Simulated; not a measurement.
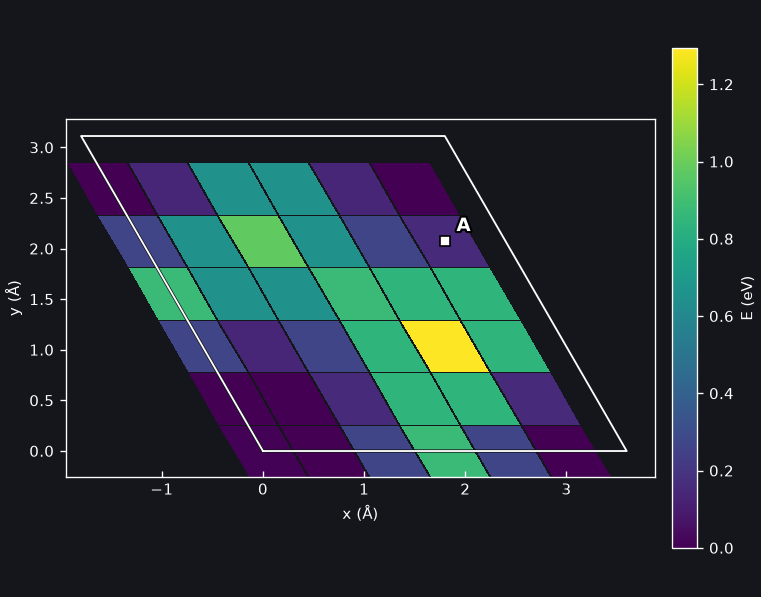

F on a two-dimensional sheet of PdSeS of the 1T type (3 atoms of substrate and one adsorbate in a 1 × 1 cell). F is moved over the surface cell; relaxed at each place: the height of the adsorbate's atoms; substrate rigid; the origin of the map has the adsorbate above S2. Places are given modulo a cell vector. The map is drawn in real space over the plane of the surface. The scan uses a 6 × 6 grid; 10 points were computed and 26 follow by symmetry. Energies are in eV, from the lowest grid point. Energies and slopes of some neighbouring points disagree (a jump in structure or state, or too coarse a mesh). The magnetic moment jumps between some neighbouring points. With one adsorbate in each 1 × 1 cell, its nearest image is 3.6 Å away, so neighbouring adsorbates interact. Level of theory: DFT PBE+D3(BJ), scalar-relativistic, plane waves, PAW. Settings: cutoff 420 eV, k-mesh 9×9×1, gaussian smearing 0.05 eV, spin-polarised.

In the figure: one coloured cell a grid point, the outline of one cell of the plane, the point A.

Question: Is A at rest? If not, where is it pushed?

Answer: A, at (5/6, 4/6) of the cell vectors, is not a stationary point. The computed force is 0.76 eV/Å in the plane, pointing up in the picture (components 0.00 and 0.76 eV/Å).

Timing: the run behind this (4 atoms in its input) needed 24 min (wall time) on one thread of Intel Xeon Platinum 8488C (Sapphire Rapids). Command: `dft run input.yaml --threads 1 --pin off --max-ram 3072MiB --backend cpu --events-out ev --progress --plain --runs-dir out`. The host was shared, and the program was a development build.
